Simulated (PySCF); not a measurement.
**Frequency calculation of CrH2**

CrH2, computed with UKS-based PBE0, Cr def2-TZVP, H def2-TZVP; non-relativistic Hamiltonian; density fitting (PySCF 2.14.0).

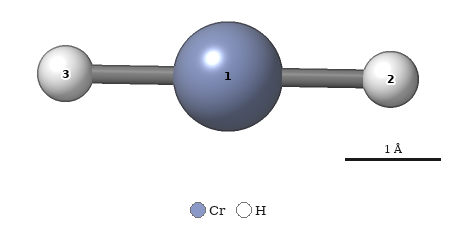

Figure 1. The structure (ball-and-stick view, seen at an oblique angle; atoms are numbered from 1 in the order of the input). Sticks mark near contacts. Bond lengths as drawn: Cr–H 1.71 Å.

## Input file
```python
from pyscf import gto, scf, dft
mol = gto.M(atom='''
Cr    -0.000000     0.000000     0.000000
H      0.000000    -0.000000     1.712916
H     -0.000000     0.000000    -1.712916''',
    basis={'Cr': 'def2-TZVP', 'H': 'def2-TZVP'},
    charge=0, spin=0)
mf = dft.UKS(mol, xc='PBE0')
mf.grids.atom_grid = (75, 302)
aux = {'Cr': 'def2-universal-JKFIT', 'H': 'def2-universal-JKFIT'}
mf = mf.density_fit(auxbasis=aux)
mf.conv_tol = 1e-09
mf.diis_space = 10
mf.max_cycle = 60
mf.verbose = 4
mf.kernel()
```

The script is an equivalent of the set-up of the self-consistent field. The run itself was carried out by a driver, which started from the orbitals of the step before it where there was one and computed the further properties.

Machine: 2 threads of Arm Neoverse V1, 24 GiB of memory available, shared host.

Run as:
```bash
OMP_NUM_THREADS=2 python axn.py task.json out
```

## Output
```
init E= -1045.29314884183
  alpha nocc = 13  HOMO = -0.243648754791006  LUMO = -0.110094468772696
  beta  nocc = 13  HOMO = -0.243648783919017  LUMO = -0.110094468772696
  HOMO = -0.243648754791  LUMO = -0.110094468773  gap/eV = 3.63420
cycle= 1 E= -1045.29314884187  delta_E= -3.39e-11  |g|= 3.29e-06  |ddm|= 8.31e-06
  alpha nocc = 13  HOMO = -0.243648591529843  LUMO = -0.110093574948235
  beta  nocc = 13  HOMO = -0.243648619197406  LUMO = -0.110093574948235
  HOMO = -0.24364859153  LUMO = -0.110093574948  gap/eV = 3.63422
Extra cycle  E= -1045.2931488419  delta_E= -3.09e-11  |g|= 4.73e-06  |ddm|= 8.47e-06
converged SCF energy = -1045.2931488419  <S^2> = 1.9951901  2S+1 = 2.9967917
```

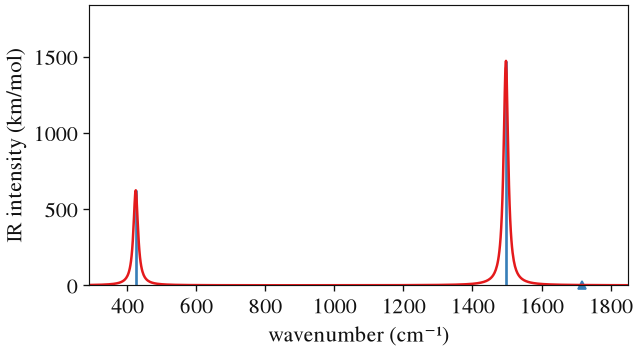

Figure 2. Harmonic infrared spectrum, unscaled: sticks (degenerate modes added up, dark ones marked on the axis) with a Lorentzian envelope of 16 cm⁻¹ full width, scaled to the tallest stick. 4 modes from 425 to 1716 cm⁻¹, none imaginary. The strongest line is at 1497 cm⁻¹ (1472 km/mol). All modes, in cm⁻¹ (km/mol): 425 (312), 425 (312), 1497 (1472), 1716 (0.0).

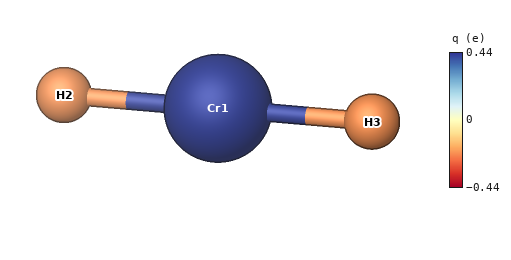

Figure 3. Mulliken charges, as the colour of each atom (ball-and-stick view, seen at a tilt; atoms are numbered from 1 in the order of the input). By element: Cr +0.42 and H −0.21 e.

## Key numbers

| quantity | value |
| --- | --- |
| outcome | converged |
| total energy | −1045.293149 hartree |
| ⟨S²⟩ | 1.995 |
| HOMO | −6.63 eV |
| LUMO | −3.00 eV |
| zero-point energy | 0.009257 hartree |
| dipole moment | 0.00 D |
| wavenumbers, lowest and highest | 425 and 1716 cm⁻¹ |
| wall time | 11 s (CPU time 20 s) |
| peak memory | 0.69 GiB |

Checks after the run noted: the SCF density has lower symmetry than the nuclear frame; spin contamination. ⟨S²⟩ is 2.00 against 0.00 for a pure state: the solution is spin-contaminated.
